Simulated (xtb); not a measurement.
# Geometry relaxation of C3H10GeN (charge +1) (part 1 of 3)

The run: geometry relaxation of C3H10GeN, charge +1, SMILES C=[N+]([GeH3])CC. Method and program: GFN2-xTB (xtb 6.7.1).

The geometry comes from this level: GFN2-xTB.

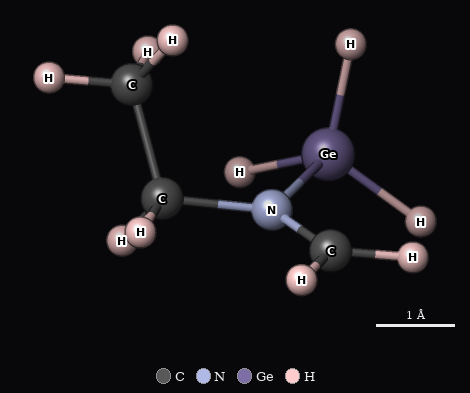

*The starting structure (ball-and-stick view, seen at a tilt). Sticks mark near contacts.*

## The input (coord)
```
$coord
     -3.368569097974     -1.243137433824      0.388074156953  c
     -1.108872392669     -0.504008854699      0.591314201657  n
     -0.265090780763      2.646693718367      2.450256687712  ge
      0.955880165619     -1.854104787177     -0.571264207474  c
      2.343789517851     -0.145206555416     -2.428921679765  c
     -4.876608339948     -0.175857913158      1.270028236577  h
     -3.869573288135     -2.938372945703     -0.652957067842  h
     -2.369130745182      2.757186004874      4.321369010010  h
     -0.351224497523      4.603164969715      0.424867124600  h
      2.287192220418      2.029169015362      3.473959123945  h
      2.253252739220     -2.417866781936      0.939836390821  h
      0.260139698316     -3.551815840279     -1.520851585099  h
      3.162853512047      1.490691556150     -1.472077753822  h
      3.871822062223     -1.201034335767     -3.304034950818  h
      1.074120329237      0.504481286230     -3.909597687455  h
$end
```

Launched with:
```bash
xtb coord --chrg 1 --opt vtight > out.txt
```

## What the program printed
```
* xtb version 6.7.1
   ID    Z sym.   atoms
    1    6 c      1, 4, 5
    2    7 n      2
    3   32 ge     3
    4    1 h      6-15

           -------------------------------------------------
          |                Calculation Setup                |
           -------------------------------------------------

          program call               : xtb coord --chrg 1 --opt vtight
          coordinate file            : coord
          omp threads                :                     1

           -------------------------------------------------
          |                 G F N 2 - x T B                 |
           -------------------------------------------------

      * Hamiltonian:
        H0-scaling (s, p, d)           1.850000    2.230000    2.230000
        zeta-weighting                 0.500000
      * Dispersion:
        s8                             2.700000
        a1                             0.520000
        a2                             5.000000
        s9                             5.000000
      * Repulsion:
        kExp                           1.500000    1.000000
        rExp                           1.000000
      * Coulomb:
        alpha                          2.000000
        third order                    shell-resolved
        anisotropic                    true
        a3                             3.000000
        a5                             4.000000
        cn-shift                       1.200000
        cn-exp                         4.000000
        max-rad                        5.000000

          ...................................................
          :                      SETUP                      :
          :.................................................:
          :  # basis functions                  36          :
          :  # atomic orbitals                  35          :
          :  # shells                           21          :
          :  # electrons                        30          :
          :  max. iterations                   250          :
          :  Hamiltonian                  GFN2-xTB          :
          :  restarted?                      false          :
          :  GBSA solvation                  false          :
          :  PC potential                    false          :
          :  electronic temp.          300.0000000     K    :
          :  accuracy                    1.0000000          :
          :  -> integral cutoff          0.2500000E+02      :
          :  -> integral neglect         0.1000000E-07      :
          :  -> SCF convergence          0.1000000E-05 Eh   :
          :  -> wf. convergence          0.1000000E-03 e    :
          :  Broyden damping             0.4000000          :
          :  net charge                          1          :
          :  unpaired electrons                  0          :
          ...................................................

 iter      E             dE          RMSdq      gap      omega  full diag
   1    -15.8787771 -0.158788E+02  0.476E+00    4.94       0.0  T
   2    -16.0146242 -0.135847E+00  0.823E+00    3.00       1.0  T
   3    -16.0931338 -0.785096E-01  0.664E+00    3.37       1.0  T
   4    -16.1141742 -0.210404E-01  0.203E+00    3.49       1.0  T
   5    -16.1401574 -0.259832E-01  0.430E-01    3.65       1.0  T
   6    -16.1408376 -0.680200E-03  0.292E-01    3.56       1.0  T
   7    -16.1408696 -0.320486E-04  0.763E-02    3.58       1.0  T
   8    -16.1409328 -0.632034E-04  0.224E-02    3.57       1.2  T
   9    -16.1409334 -0.548263E-06  0.897E-03    3.57       2.9  T
  10    -16.1409334 -0.896027E-07  0.138E-03    3.57      18.7  T
  11    -16.1409334 -0.342293E-08  0.654E-04    3.57      39.5  T
  12    -16.1409334 -0.149280E-08  0.210E-04    3.57     122.9  T

   *** convergence criteria satisfied after 12 iterations ***

         #    Occupation            Energy/Eh            Energy/eV
      -------------------------------------------------------------
         1        2.0000           -0.8768332             -23.8598
       ...           ...                  ...                  ...
         9        2.0000           -0.6713755             -18.2691
        10        2.0000           -0.6466465             -17.5961
        11        2.0000           -0.6397034             -17.4072
        12        2.0000           -0.6255663             -17.0225
        13        2.0000           -0.6249852             -17.0067
        14        2.0000           -0.6186545             -16.8344
        15        2.0000           -0.6103790             -16.6093 (HOMO)
        16                         -0.4791123             -13.0373 (LUMO)
        17                         -0.3716911             -10.1142
        18                         -0.3002838              -8.1711
        19                         -0.2966401              -8.0720
        20                         -0.2346836              -6.3861
       ...                                ...                  ...
        35                          0.9733397              26.4859
      -------------------------------------------------------------
                  HL-Gap            0.1312666 Eh            3.5719 eV
             Fermi-level           -0.5447457 Eh          -14.8233 eV

 SCC (total)                   0 d,  0 h,  0 min,  0.018 sec
 SCC setup                      ...        0 min,  0.000 sec (  1.174%)
 Dispersion                     ...        0 min,  0.000 sec (  0.650%)
 classical contributions        ...        0 min,  0.000 sec (  0.183%)
 integral evaluation            ...        0 min,  0.002 sec ( 11.909%)
 iterations                     ...        0 min,  0.008 sec ( 41.969%)
 molecular gradient             ...        0 min,  0.007 sec ( 41.832%)
 printout                       ...        0 min,  0.000 sec (  2.191%)

         :::::::::::::::::::::::::::::::::::::::::::::::::::::
         ::                     SUMMARY                     ::
         :::::::::::::::::::::::::::::::::::::::::::::::::::::
         :: total energy             -15.929305429594 Eh    ::
         :: gradient norm              0.000854128411 Eh/a0 ::
         :: HOMO-LUMO gap              3.571946953162 eV    ::
         ::.................................................::
         :: SCC energy               -16.140909667741 Eh    ::
         :: -> isotropic ES            0.084555929969 Eh    ::
         :: -> anisotropic ES         -0.010240770279 Eh    ::
         :: -> anisotropic XC          0.014384707676 Eh    ::
         :: -> dispersion             -0.007895162612 Eh    ::
         :: repulsion energy           0.211604238147 Eh    ::
         :: add. restraining           0.000000000000 Eh    ::
         :: total charge               1.000000000000 e     ::
         :::::::::::::::::::::::::::::::::::::::::::::::::::::

      -----------------------------------------------------------
     |                   =====================                   |
     |                        A N C O P T                        |
     |                   =====================                   |
     |               Approximate Normal Coordinate               |
     |                Rational Function Optimizer                |
      -----------------------------------------------------------
      -----------------------------------------------------------
     |                   =====================                   |
     |                        A N C O P T                        |
     |                   =====================                   |
     |               Approximate Normal Coordinate               |
     |                Rational Function Optimizer                |
      -----------------------------------------------------------

          ...................................................
          :                      SETUP                      :
          :.................................................:
          :   optimization level         verytight          :
          :   max. optcycles                   300          :
          :   ANC micro-cycles                  20          :
          :   degrees of freedom                39          :
          :.................................................:
          :   RF solver                   davidson          :
          :   write xtbopt.log                true          :
          :   linear?                        false          :
          :   energy convergence         0.1000000E-06 Eh   :
          :   grad. convergence          0.2000000E-03 Eh/α :
          :   maxmium RF displ.          1.0000000          :
          :   Hlow (freq-cutoff)         0.1000000E-01      :
          :   Hmax (freq-cutoff)         5.0000000          :
          :   S6 in model hess.         20.0000000          :
          ...................................................

generating ANC from exact Hessian ...
Using Lindh-Hessian (1995)
 Shifting diagonal of input Hessian by    9.0059678830604999E-003
 Lowest  eigenvalues of input Hessian
    0.000000    0.000000    0.000000    0.000000    0.000000    0.000000
    0.010000    0.011166    0.013338    0.014929    0.016760    0.017768
    0.018654    0.019294    0.023530    0.032192    0.035468    0.039432
 Highest eigenvalues
    1.110412    1.185565    1.217461    1.256580    1.522885    2.104141

........................................................................
.............................. CYCLE    1 ..............................
........................................................................

 iter      E             dE          RMSdq      gap      omega  full diag
   1    -16.1409334 -0.161409E+02  0.849E-05    3.57       0.0  T
   2    -16.1409334 -0.786216E-11  0.464E-05    3.57     556.6  T
   3    -16.1409334 -0.537881E-11  0.261E-05    3.57     990.6  T
     SCC iter.                  ...        0 min,  0.003 sec
     gradient                   ...        0 min,  0.009 sec
 * total energy  :   -15.9293054 Eh     change       -0.4011369E-10 Eh
   gradient norm :     0.0008540 Eh/α   predicted     0.0000000E+00 (-100.00%)
   displ. norm   :     0.0145635 α      lambda       -0.2953245E-05
   maximum displ.:     0.0080431 α      in ANC's #10, #2, #1, ...

........................................................................
.............................. CYCLE    2 ..............................
........................................................................

 iter      E             dE          RMSdq      gap      omega  full diag
   1    -16.1408788 -0.161409E+02  0.348E-02    3.57       0.0  T
   2    -16.1408789 -0.874180E-07  0.203E-02    3.57       1.3  T
   3    -16.1408789  0.166015E-07  0.235E-03    3.57      11.0  T
   4    -16.1408789 -0.146163E-07  0.145E-03    3.57      17.8  T
   5    -16.1408789 -0.162347E-07  0.175E-04    3.57     148.0  T
   6    -16.1408789 -0.364189E-10  0.971E-05    3.57     265.9  T
     SCC iter.                  ...        0 min,  0.011 sec
     gradient                   ...        0 min,  0.009 sec
 * total energy  :   -15.9293071 Eh     change       -0.1675673E-05 Eh
   gradient norm :     0.0003145 Eh/α   predicted    -0.1476309E-05 ( -11.90%)
   displ. norm   :     0.0098728 α      lambda       -0.9693040E-06
   maximum displ.:     0.0056187 α      in ANC's #2, #1, #10, ...

........................................................................
.............................. CYCLE    3 ..............................
........................................................................

 iter      E             dE          RMSdq      gap      omega  full diag
   1    -16.1408782 -0.161409E+02  0.103E-02    3.57       0.0  T
   2    -16.1408782 -0.981490E-08  0.614E-03    3.57       4.2  T
   3    -16.1408782  0.708572E-08  0.112E-03    3.57      23.0  T
   4    -16.1408782 -0.911191E-08  0.439E-04    3.57      58.9  T
   5    -16.1408782 -0.663217E-09  0.790E-05    3.57     326.7  T
     SCC iter.                  ...        0 min,  0.003 sec
     gradient                   ...        0 min,  0.005 sec
 * total energy  :   -15.9293079 Eh     change       -0.8332318E-06 Eh
   gradient norm :     0.0002985 Eh/α   predicted    -0.4833131E-06 ( -42.00%)
   displ. norm   :     0.0155227 α      lambda       -0.8646408E-06
   maximum displ.:     0.0084199 α      in ANC's #2, #1, #7, ...

........................................................................
.............................. CYCLE    4 ..............................
........................................................................

 iter      E             dE          RMSdq      gap      omega  full diag
   1    -16.1408900 -0.161409E+02  0.150E-02    3.57       0.0  T
   2    -16.1408900 -0.162913E-07  0.904E-03    3.57       2.9  T
   3    -16.1408900  0.654216E-08  0.117E-03    3.57      22.1  T
   4    -16.1408900 -0.808530E-08  0.601E-04    3.57      43.0  T
   5    -16.1408900 -0.190367E-08  0.103E-04    3.57     250.2  T
     SCC iter.                  ...        0 min,  0.004 sec
     gradient                   ...        0 min,  0.005 sec
 * total energy  :   -15.9293084 Eh     change       -0.4187570E-06 Eh
   gradient norm :     0.0002411 Eh/α   predicted    -0.4312558E-06 (   2.98%)
   displ. norm   :     0.0101537 α      lambda       -0.5981315E-06
   maximum displ.:     0.0055775 α      in ANC's #2, #1, #3, ...

........................................................................
.............................. CYCLE    5 ..............................
........................................................................

 iter      E             dE          RMSdq      gap      omega  full diag
   1    -16.1408981 -0.161409E+02  0.149E-02    3.57       0.0  T
   2    -16.1408981 -0.649667E-08  0.885E-03    3.57       2.9  T
   3    -16.1408981  0.744915E-08  0.108E-03    3.57      23.8  T
   4    -16.1408981 -0.877256E-08  0.348E-04    3.57      74.1  T
   5    -16.1408981 -0.525851E-09  0.524E-05    3.57     492.6  T
     SCC iter.                  ...        0 min,  0.004 sec
     gradient                   ...        0 min,  0.005 sec
 * total energy  :   -15.9293089 Eh     change       -0.5136239E-06 Eh
   gradient norm :     0.0001679 Eh/α   predicted    -0.2994704E-06 ( -41.69%)
   displ. norm   :     0.0062920 α      lambda       -0.1464591E-06
   maximum displ.:     0.0038258 α      in ANC's #2, #7, #3, ...

........................................................................
.............................. CYCLE    6 ..............................
........................................................................

 iter      E             dE          RMSdq      gap      omega  full diag
   1    -16.1408954 -0.161409E+02  0.606E-03    3.57       0.0  T
   2    -16.1408954 -0.113989E-08  0.362E-03    3.57       7.1  T
   3    -16.1408954  0.101399E-08  0.382E-04    3.57      67.6  T
   4    -16.1408954 -0.119918E-08  0.126E-04    3.57     205.6  T
     SCC iter.                  ...        0 min,  0.003 sec
     gradient                   ...        0 min,  0.004 sec
 * total energy  :   -15.9293090 Eh     change       -0.1320700E-06 Eh
   gradient norm :     0.0000702 Eh/α   predicted    -0.7272631E-07 ( -44.93%)
   displ. norm   :     0.0044293 α      lambda       -0.5443195E-07
   maximum displ.:     0.0029655 α      in ANC's #2, #7, #3, ...

........................................................................
.............................. CYCLE    7 ..............................
........................................................................

 iter      E             dE          RMSdq      gap      omega  full diag
   1    -16.1408968 -0.161409E+02  0.298E-03    3.57       0.0  T
   2    -16.1408968 -0.418623E-09  0.182E-03    3.57      14.2  T
   3    -16.1408968  0.269775E-09  0.262E-04    3.57      98.7  T
   4    -16.1408968 -0.378375E-09  0.969E-05    3.57     266.5  T
     SCC iter.                  ...        0 min,  0.003 sec
     gradient                   ...        0 min,  0.005 sec
 * total energy  :   -15.9293091 Eh     change       -0.5510267E-07 Eh
   gradient norm :     0.0000417 Eh/α   predicted    -0.2604682E-07 ( -52.73%)
   displ. norm   :     0.0051907 α      lambda       -0.4693958E-07
   maximum displ.:     0.0033726 α      in ANC's #2, #4, #3, ...

   *** GEOMETRY OPTIMIZATION CONVERGED AFTER 7 ITERATIONS ***

------------------------------------------------------------------------
 total energy gain   :        -0.0000036 Eh       -0.0023 kcal/mol
 total RMSD          :         0.0135403 a0        0.0072 Å
 total power (kW/mol):        -0.0013609 (step)   -0.0868 (real)
------------------------------------------------------------------------
```

Time and hardware: the xtb run behind this (15 atoms in its input) took 0.19 s of wall time on one thread of Intel Xeon at 2.7 GHz. The host was shared, so the time is rough.
